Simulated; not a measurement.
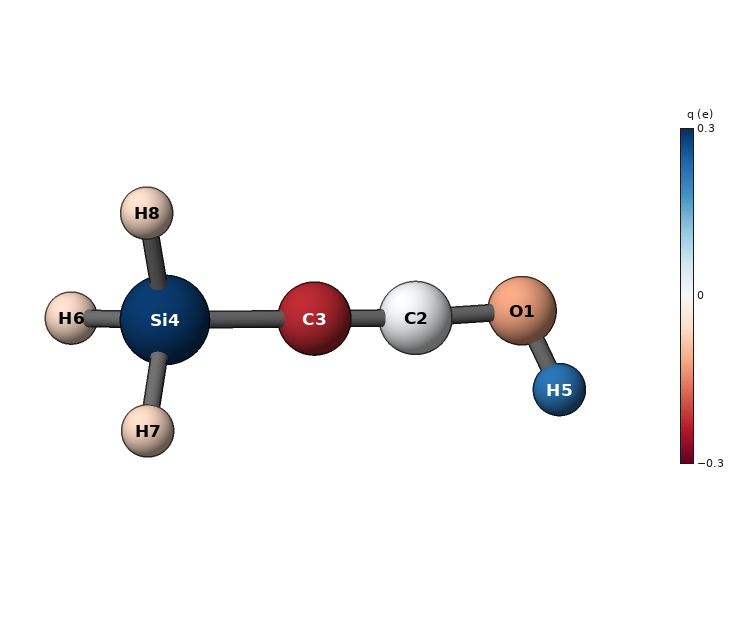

Atoms are coloured by their Mulliken charges. The geometry was computed by an optimisation with PBE-D4/def2-SVP. No frequency run is at hand to confirm it as a minimum. Properties computed with RKS PBE-D4/def2-SVP.

### Which atom carries the highest charge (most positive or least negative)?

Si4 (0.29 e).

### And the lowest?

C3 (−0.22 e).

Give the Mulliken charges atom by atom.

```tsv
atom	value (e)
O1	−0.12
C2	0.01
C3	−0.22
Si4	0.29
H5	0.22
H6	−0.06
H7	−0.06
H8	−0.06
```

Mulliken values depend strongly on the basis set and can even reverse the polarity of a bond.

Timing: the run behind this (8 atoms in its input) took 20 s of wall time on 2 threads of Arm Neoverse N1. The host was shared with other jobs. The program was a development build.
